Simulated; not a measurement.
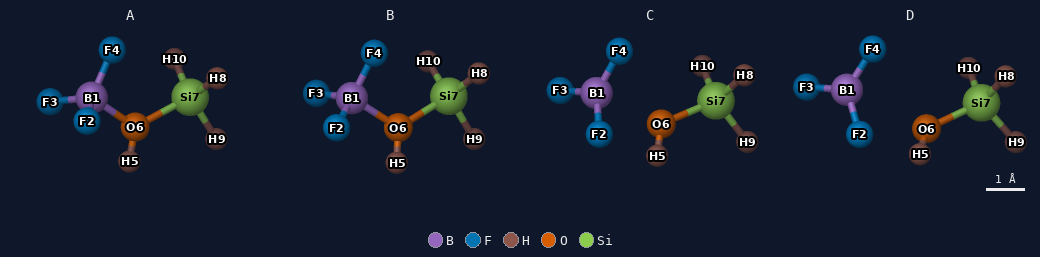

4 geometries from one relaxation of BSiH$_{4}$OF$_{3}$, in shuffled order. The picture is a ball-and-stick view, seen at a tilt.

The run was meant to prepare an end point of a later path (reaction) calculation, from a guessed geometry; whether the relaxed structure still is that end point isn't judged here.

Computed with RHF/6-31G. Settings: no spin polarisation; force threshold 0.03 eV/Å; at most 50 steps.

Q: Order the frames from highest to lowest energy.

A: D, C, B, A. They are steps 0, 5, 9, 27, at +97.5 kJ/mol, +62.5 kJ/mol, +2.08 kJ/mol relative to the last. After 23 accepted moves (27 points after the start) the energy has fallen by 97.5 kJ/mol. The largest force component goes from 0.96 to 0.014 eV/Å. The line search rejected the trial steps at points 1, 15, 17, 18 of the run, counted from 0. The forces were under the threshold at step 19 (counted from 0), but the run went on from there. The largest move after the best rigid fit is that of F3, 0.82 Å. Largest moves by element: F 0.82 Å, B 0.77 Å, H 0.58 Å, O 0.46 Å, Si 0.42 Å. Some distances before and after: B1–O6 2.785 → 1.609 Å, B1–Si7 4.126 → 2.988 Å, O6–Si7 1.712 → 1.790 Å, B1–F4 1.335 → 1.399 Å. New bonds form: B1–O6 (2.78 → 1.61 Å). Among the angles between lasting bonds that change: O6–Si7–H9 110.1° → 101.7°, H5–O6–Si7 130.6° → 122.5°, F3–B1–F4 120.8° → 114.5°. Among other motions, groups turn about O6–Si7 by about 55°.

Run time: the run behind this (10 atoms in its input) took 52 s on one thread of Intel Xeon Platinum 8375C (Ice Lake). The command was `dft run input.yaml --threads 1 --pin off --max-ram 2048MiB --backend cpu --events-out ev --progress --plain --runs-dir out`. The host was shared, so the time is rough. The program was a development build.
